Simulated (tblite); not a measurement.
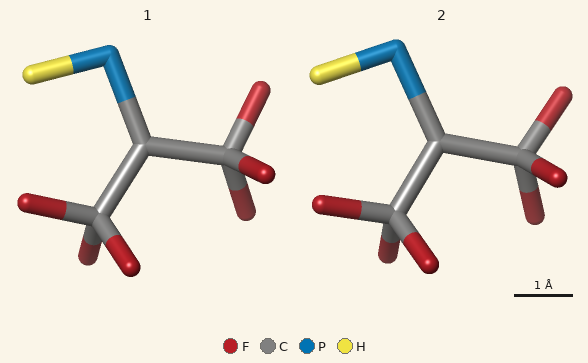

Two geometries of C$_{3}$HF$_{6}$P, drawn at one scale. One is the start of a relaxation, the other its converged end. Style: stick. Shown at a tilt.

Computed with tblite 0.8.0, GFN2-xTB geometry optimisation, gas phase. 

Which one is relaxed?

Structure 1 is the relaxed one. The largest move after the best rigid fit is that of an F atom, 0.17 Å. Largest moves by element: F 0.17 Å, P 0.16 Å, H 0.12 Å, C 0.06 Å. Some distances before and after: C–P 1.771 → 1.681 Å, C–F 1.363 → 1.335 Å, H–P 1.424 → 1.402 Å, C–C 1.487 → 1.496 Å. Bond angles that change, for instance: C–C–P 124.5° → 118.0°, F–C–C 114.7° → 110.0°, C–C–C 111.1° → 115.4°. After 30 geometry steps the energy has fallen by 25.2 kJ/mol.

The GFN2-xTB geometry optimisation behind this (11 atoms in its input) took 0.16 s of wall time on one thread of Arm Neoverse V2, with a peak memory of 0.18 GiB. The host was shared with other jobs.
